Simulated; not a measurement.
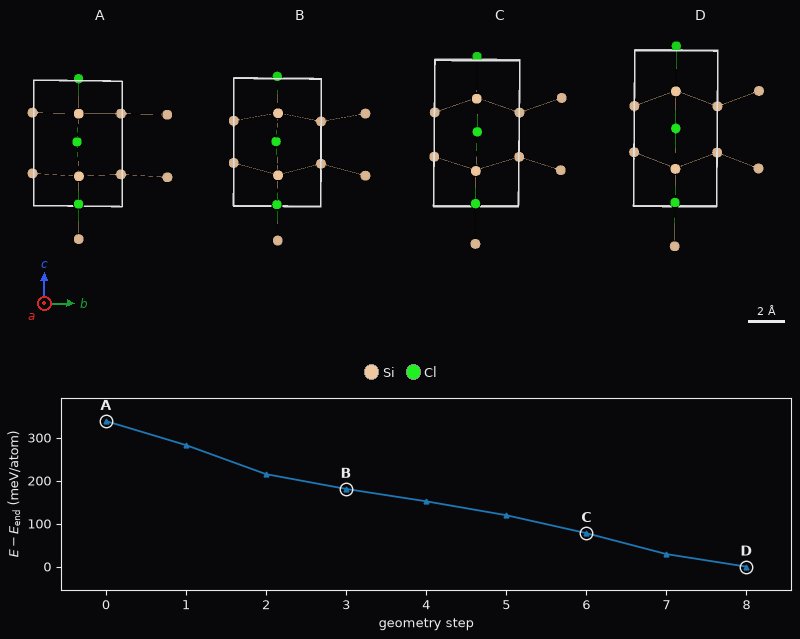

Frames of a relaxation of solid Si2Cl (a generated structure, set up in P1) (coarse preliminary run), marked on the history of the run. Style: ball-and-stick. Shown: the cell of the calculation, along the a axis.

All numbers below come from DFT PBE, scalar-relativistic, plane waves, PAW.

The input:
```yaml
crystal:
  lattice:
    - [0.0407798581, 3.5652362346, -0.0001011825]
    - [-0.0287678983, -0.0001409589, 5.0489048915]
    - [7.1556121064, 0.0815597162, -0.0413000746]
  atoms:
    - { symbol: Si, position: [0.5004115062, 0.5128751848, 0.237660193] }
    - { symbol: Si, position: [0.4778330041, 0.5100302764, 0.736694898] }
    - { symbol: Si, position: [0.541591865, -0.0115393983, 0.2566678324] }
    - { symbol: Si, position: [0.4390373546, -0.0115283541, 0.7408355842] }
    - { symbol: Cl, position: [0.0350385953, 0.5088420177, 0.0159766967] }
    - { symbol: Cl, position: [0.0060876747, 0.4913202735, 0.5121647956] }
basis:
  ecutwfc: 420
kpoints:
  mp_grid: { grid: [6, 4, 4] }
hamiltonian:
  xc: pbe
scf:
  occupations: { method: gaussian, width: 0.2 }
  lower_state_search: "off"
output:
  forces: true
  stress: true
  eigenvalues: true
relax:
  adjacent_minimum: "off"
  f_tol: 0.025
  max_steps: 60
  cell: { stress_tol: 0.25 }
```

Command:
```bash
dft run input.yaml --threads 1 --pin off --max-ram 2560MiB --backend cpu --events-out ev --progress --plain --runs-dir out
```

### Describe the path.

The run was cut off at its time limit before the relaxation converged, so the last structure is only a point on the way. Over 8 geometry steps the energy falls by 339 meV per atom. Largest force component: 0.76 eV/Å at the start, 0.4 eV/Å at the end. The pressure goes from 1.32 to 0.20 GPa. Si4 moves most relative to the cell: 0.90 Å along [1 0 −2]. By element the largest moves are Si 0.90 Å, Cl 0.16 Å. The drawn cell changes as follows: a 3.565 → 2.948 Å (−17.3 %), b 5.049 → 4.739 Å (−6.1 %), c 7.156 → 8.884 Å (+24.1 %), α 90.7° → 89.8°, β 88.7° → 90.5°; the volume changes by −3.6 %. Some distances before and after: Si3–Si4 3.476 → 2.640 Å, Si1–Si1 3.565 → 2.948 Å, Si2–Cl5 2.519 → 2.937 Å, Si2–Cl6 2.354 → 2.559 Å. New bonds form, among them: Si3–Si4 (3.48 → 2.64 Å). Bond angles that change, for instance: Si4–Si2–Si4 173.6° → 138.9°, Si3–Si1–Si3 170.8° → 137.6°, Cl6–Si2–Cl6 95.9° → 69.2°. The space group stays P1 (No. 1). From step 0 to 3: Si3 moves most (0.58 Å), volume −0.4 %, energy −158 meV per atom. From step 3 to 6: Si4 moves most (0.21 Å), volume +3.6 %, energy −103 meV per atom. From step 6 to 8: Si3 moves most (0.11 Å), volume −6.6 %, energy −78.0 meV per atom.

| step | E − E(0), meV/atom | largest force component, eV/Å | pressure, GPa | volume, Å³/atom |
| --- | --- | --- | --- | --- |
| 0 | 0.00 | 0.7616 | 1.32 | 21.464 |
| 1 | -55.91 | 0.9706 | 0.60 | 21.480 |
| 2 | -123.52 | 0.9424 | 0.62 | 21.423 |
| 3 | -157.95 | 0.2791 | 1.64 | 21.385 |
| 4 | -186.76 | 0.3156 | -0.16 | 22.205 |
| 5 | -219.06 | 0.2432 | -1.07 | 22.452 |
| 6 | -260.82 | 0.2378 | -1.57 | 22.154 |
| 7 | -309.53 | 0.3209 | -1.21 | 21.424 |
| 8 | -338.85 | 0.3964 | 0.20 | 20.688 |

Cost: the PBE cell relaxation behind this (6 atoms in its input) was stopped at its time limit after 5.3 min of wall time on one thread of Intel Xeon at 2.5 GHz (Skylake/Cascade Lake), with a peak memory of 0.43 GiB. The host was shared with other jobs. The program was a development build.
